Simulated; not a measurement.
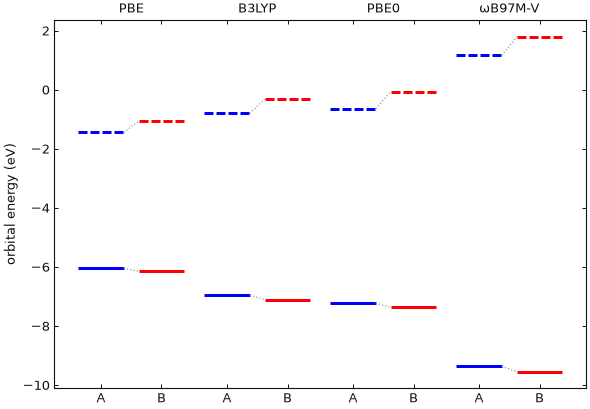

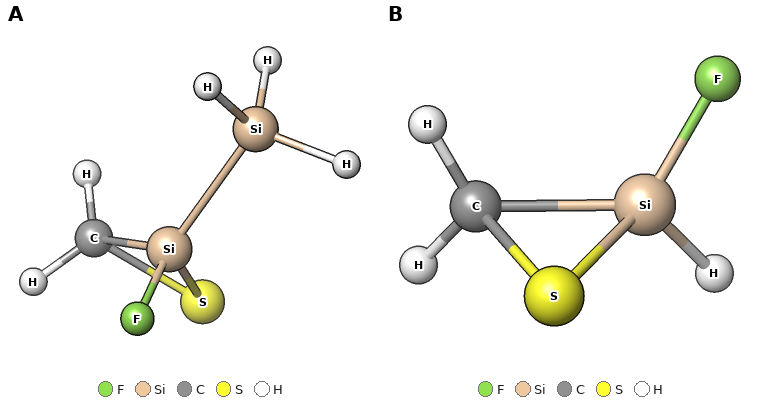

One change: A, CH₅FSSi₂ (SMILES F[Si@]1([SiH3])CS1), becomes B, CH₃FSSi (SMILES F[Si@@H]1CS1). SiH₃ on Si is replaced by H. HOMO (solid) and LUMO (dashed) computed in def2-TZVPP at PBE0-D4/def2-TZVP geometries, both minima by their frequencies, gas phase. Empty levels above zero depend strongly on the basis.

Q: What does the change do to HOMO and LUMO?

A: PBE: the HOMO falls by 0.12 eV, the LUMO rises by 0.39 eV, and the separation goes from 4.59 to 5.09 eV. B3LYP: the HOMO falls by 0.15 eV, the LUMO rises by 0.48 eV, and the separation goes from 6.16 to 6.78 eV. PBE0: the HOMO falls by 0.15 eV, the LUMO rises by 0.57 eV, and the separation goes from 6.58 to 7.30 eV. ωB97M-V: the HOMO falls by 0.18 eV, the LUMO rises by 0.63 eV, and the separation goes from 10.53 to 11.34 eV.

Q: Do the functionals agree on the effect?

A: They agree on the direction for both levels; the HOMO shift lies between −0.18 and −0.12 eV and the LUMO shift between 0.39 and 0.63 eV, while the separations themselves differ by up to 6.3 eV between functionals.
